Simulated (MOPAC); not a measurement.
# PM6 run of SnBrClF2 (SMILES [F][Sn]([F])([Cl])[Br])

Aim: a geometry optimisation of SnBrClF2. 

The calculation is run with MOPAC 23.2.5.

6 further runs of the same task are left out: 6 set aside as unsound or not needed.

### 1 The structure to begin with

SnBrClF2: 5 atoms, total charge 0, spin state singlet. SMILES: `[F][Sn]([F])([Cl])[Br]`. All atoms were displaced at random from a relaxed shape. The run starts from this shape.

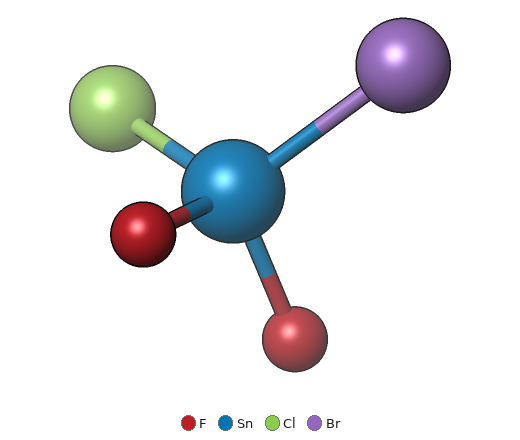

The structure, seen from a chosen angle (fluorine red, tin blue, chlorine green, bromine purple).

### 2 A geometry optimisation at PM6

Contents of calc.mop:

```
pm6 gnorm=0.01 cycles=300 mullik disp gradients aux(precision=9) threads=1
optimise of BrClF2Sn

F     -0.056174    -0.325497     1.878754
Sn    -0.001382    -0.068877     0.009790
F      1.521718    -1.049208    -0.562664
Cl    -1.839023    -0.919347    -0.936712
Br     0.397722     2.307689    -0.450861
```

Started as:

```sh
mopac calc.mop
```

calc.out:

```text
MOPAC v23.2.5
PM6 CALCULATION RESULTS
[...]
 *  GNORM      - EXIT WHEN GRADIENT NORM DROPS BELOW 0.010
[...]
           Empirical Formula: F2 Sn Cl Br  =     5 atoms
      MOLECULAR POINT GROUP   :   Cs
[...]
 CYCLE:     1 TIME:   0.008 TIME LEFT:  2.00D  GRAD.:    82.164 HEAT: -164.9257
[...]
 CYCLE:    35 TIME:   0.000 TIME LEFT:  2.00D  GRAD.:     0.015 HEAT: -168.7827
[...]
     SCF FIELD WAS ACHIEVED
[...]
                              SUM =       -168.78270 KCAL/MOL = FINAL HEAT OF FORMATION
          TOTAL ENERGY            =      -1502.02984 EV
          ELECTRONIC ENERGY       =      -3252.40316 EV
          CORE-CORE REPULSION     =       1750.37331 EV
          COSMO AREA              =        140.70 SQUARE ANGSTROMS
          COSMO VOLUME            =        133.27 CUBIC ANGSTROMS
          GRADIENT NORM           =          0.01455          =       0.00651 PER ATOM
          IONIZATION POTENTIAL    =         12.004476 EV
          HOMO LUMO ENERGIES (EV) =        -12.004 -2.860
          NO. OF FILLED LEVELS    =         16
          MOLECULAR WEIGHT        =        272.0438         POINT GROUP:  Cs
[...]
                             CARTESIAN COORDINATES
   1    F       -0.125219948    -0.321308435     1.940263035
   2   Sn        0.025971724    -0.027038823     0.007571421
   3    F        1.541687812    -1.090382650    -0.637806742
   4   Cl       -1.853977863    -0.955962506    -0.932026938
   5   Br        0.398275625     2.299122361    -0.444629839
           Empirical Formula: F2 Sn Cl Br  =     5 atoms
      MOLECULAR POINT GROUP   :   Cs
[...]
              NET ATOMIC CHARGES AND DIPOLE CONTRIBUTIONS
  ATOM NO.   TYPE          CHARGE      No. of ELECS.   s-Pop       p-Pop       d-Pop
    1          F          -0.503685        7.5037     1.97817     5.52552
    2         Sn           1.654064        2.3459     1.03105     1.31488
    3          F          -0.503679        7.5037     1.97816     5.52552
    4         Cl          -0.376035        7.3760     1.99715     5.37678     0.00211
    5         Br          -0.270665        7.2707     1.98499     5.28264     0.00304
 DIPOLE           X         Y         Z       TOTAL
 POINT-CHG.    -0.390     1.938    -0.829     2.144
 HYBRID         0.053    -0.058     0.052     0.094
 SUM           -0.337     1.880    -0.778     2.062
[...]
 * JOB ENDED NORMALLY *
[...]
```

Run time: 0.1 s. Hardware: 1 thread of Intel Xeon 6975P-C (Granite Rapids), shared host.

Steps, from the record of the run:

| step | energy from the first frame kept (eV) | largest force (eV/Å) |
| --- | --- | --- |
| 0 | 0.0000 | 2.2719 |
| 2 | -0.1543 | 0.6270 |
| 4 | -0.1625 | 0.0765 |
| 6 | -0.1658 | 0.1206 |
| 8 | -0.1668 | 0.0232 |
| 10 | -0.1670 | 0.0168 |
| 12 | -0.1671 | 0.0110 |
| 14 | -0.1672 | 0.0109 |
| 16 | -0.1672 | 0.0049 |
| 18 | -0.1673 | 0.0020 |
| 20 | -0.1673 | 0.0013 |
| 22 | -0.1673 | 0.0008 |
| 24 | -0.1673 | 0.0005 |
| 26 | -0.1673 | 0.0005 |
| 28 | -0.1673 | 0.0004 |
| 30 | -0.1673 | 0.0004 |
| 32 | -0.1673 | 0.0004 |
| 34 | -0.1673 | 0.0004 |

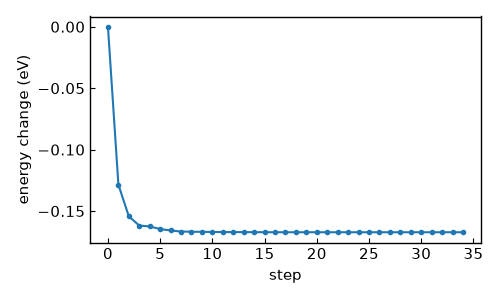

Energy along the run.

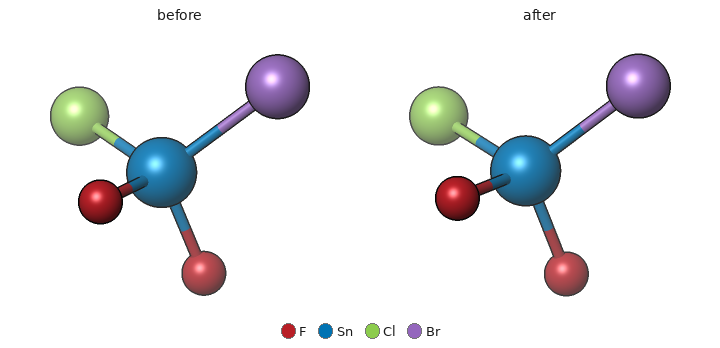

Before and after, at one scale.

After the run. Bond lengths: F1–Sn2 1.961 Å, Sn2–F3 1.961 Å, Sn2–Cl4 2.298 Å, Sn2–Br5 2.399 Å. Angles: F1–Sn2–F3 107.6°, F1–Sn2–Cl4 106.2°, F1–Sn2–Br5 110.1°, F3–Sn2–Cl4 106.2°, F3–Sn2–Br5 110.1°, Cl4–Sn2–Br5 116.2°.

### 3 What came out

At PM6:

| quantity | value |
| --- | --- |
| total energy at the end | -55.19858 Eh |
| dipole moment | 2.06 D |
| HOMO energy | -12.00 eV |
| LUMO energy | -2.86 eV |
| HOMO–LUMO gap | 9.14 eV |
| heat of formation | -168.8 kcal/mol |

**Reading.** At the final geometry: Bond lengths: F1–Sn2 1.961 Å, Sn2–F3 1.961 Å, Sn2–Cl4 2.298 Å, Sn2–Br5 2.399 Å. Angles: F1–Sn2–F3 107.6°, F1–Sn2–Cl4 106.2°, F1–Sn2–Br5 110.1°, F3–Sn2–Cl4 106.2°, F3–Sn2–Br5 110.1°, Cl4–Sn2–Br5 116.2°. The optimisation took 34 steps and changed the energy by -0.167 eV.
